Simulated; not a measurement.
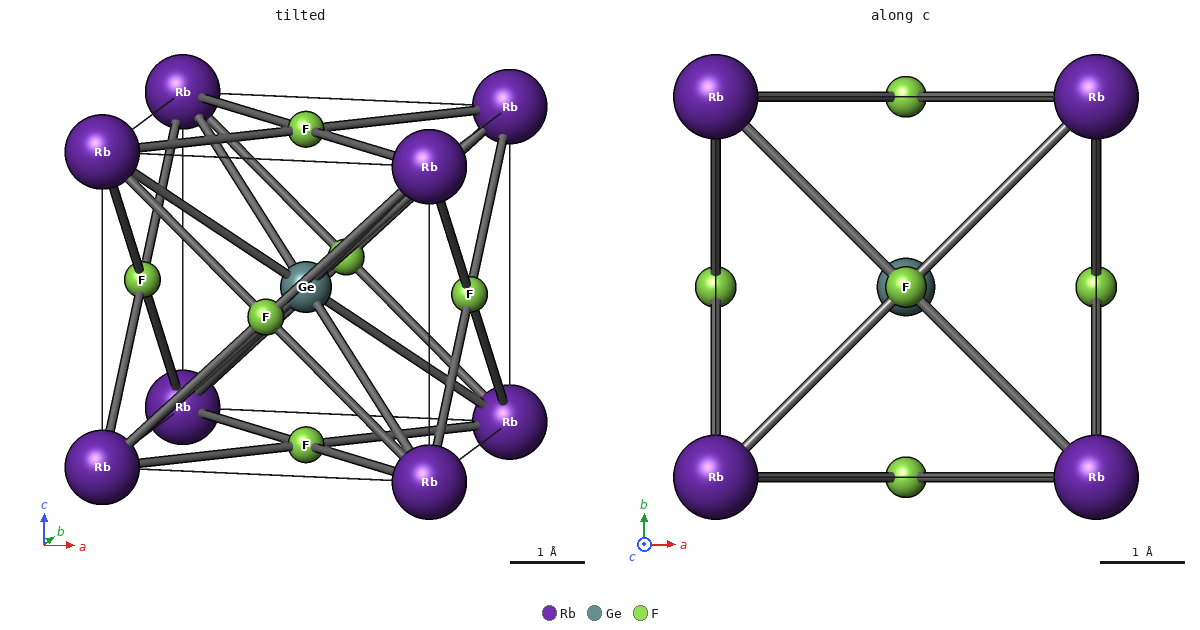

The figure gives a ball-and-stick picture of the atoms, viewed slightly off an axis and along the c axis. The frame is the conventional unit cell; atoms at its boundary are shown with their periodic copies.

RbGeF₃, space group P4/mmm (No. 123), a = 4.557 Å, b = 4.557 Å, c = 4.342 Å, α = 90.00°, β = 90.00°, γ = 90.00°. The cell started as a structure type filled with these elements by a generator (whether the compound takes this form wasn't checked). The cell was then strained or its atoms displaced on purpose. A calculation with the program used it as input.

This one geometry was computed with an electronic-structure code (DFT, plane waves, PAW) at three levels of theory: HSE06, PBE and r2SCAN. It was relaxed with r2SCAN and then strained.

Question: Which level gives the highest pressure at this volume, and what does that say about its equilibrium volume?

Answer: Highest: PBE (0.4 GPa), which points to the largest equilibrium volume. Lowest, with the smallest volume: r2SCAN (-2.0 GPa). Levels within 0.5 GPa of each other can't be told apart.

Question: How does the band gap change with the level of theory?

Answer: PBE: a gap of 1.86 eV, direct; r2SCAN: a gap of 2.11 eV, direct; HSE06: a gap of 2.81 eV, direct.

Question: Collect the results in a table.

Answer:
| level | cutoff (eV) | k-mesh of the run's cell | gap (eV) | pressure (GPa) |
| --- | --- | --- | --- | --- |
| HSE06 | 420 | 4×4×4 | 2.81 | -0.8 |
| PBE | 420 | 6×6×6 | 1.86 | 0.4 |
| r2SCAN | 500 | 6×6×6 | 2.11 | -2.0 |

Gaps are taken on the k-mesh, the band path or extra points of each run.

Wall times with 5 atoms in the input: PBE single point, 2.2 s; r2SCAN single point, 4.5 s; HSE06 single point, 36 s. They ran on 2 threads of Intel Xeon 6975P-C (Granite Rapids). Launch command: `dft run input.yaml --threads 2 --pin off --max-ram 2211MiB --backend cpu --events-out ev --progress --plain --runs-dir out`. The times give a sense of scale, and aren't a controlled comparison. The hosts were shared, so the times are rough. The program was a development build.
